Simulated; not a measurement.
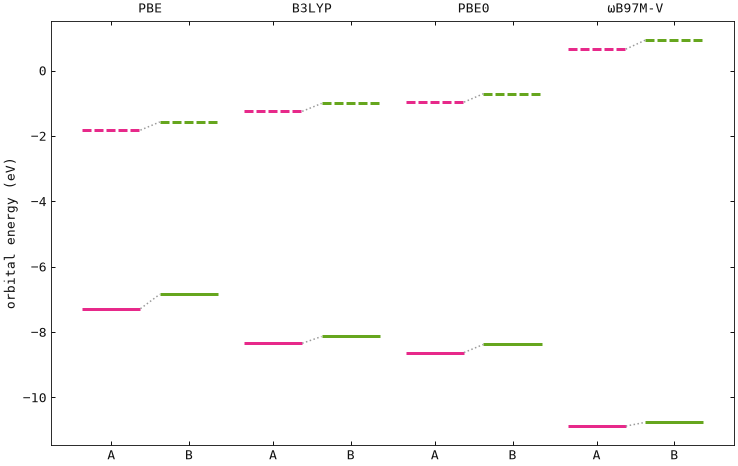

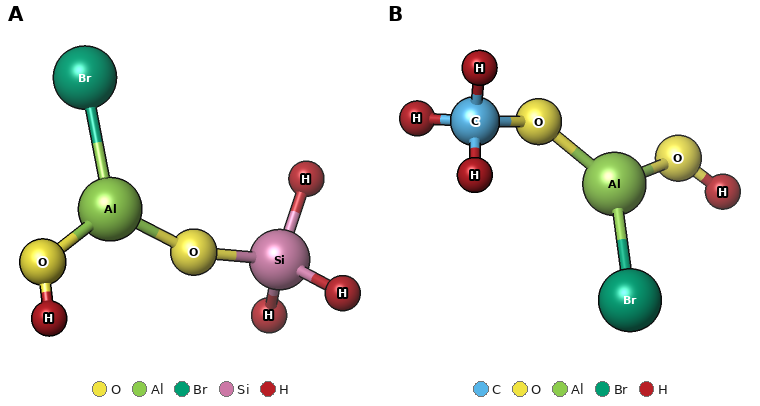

One change: A, AlSiH₄O₂Br (SMILES [OH][Al]([Br])[O][SiH3]), becomes B, CH₄AlBrO₂ (SMILES C[O][Al]([OH])[Br]). SiH₃ on O is replaced by CH₃. HOMO (solid) and LUMO (dashed) computed in def2-TZVPP at PBE0-D4/def2-TZVP geometries, both minima by their frequencies, gas phase. Empty levels above zero depend strongly on the basis.

**What does the change do to HOMO and LUMO?**

PBE: the HOMO rises by 0.44 eV, the LUMO rises by 0.25 eV, and the separation goes from 5.46 to 5.27 eV. B3LYP: the HOMO rises by 0.21 eV, the LUMO rises by 0.24 eV, and the separation goes from 7.10 to 7.13 eV. PBE0: the HOMO rises by 0.25 eV, the LUMO rises by 0.26 eV, and the separation goes from 7.66 to 7.67 eV. ωB97M-V: the HOMO rises by 0.11 eV, the LUMO rises by 0.27 eV, and the separation goes from 11.53 to 11.69 eV.

**Do the functionals agree on the effect?**

They agree on the direction for both levels; the HOMO shift lies between 0.11 and 0.44 eV and the LUMO shift between 0.24 and 0.27 eV, while the separations themselves differ by up to 6.4 eV between functionals.

Caveats: one conformer of each flexible molecule.
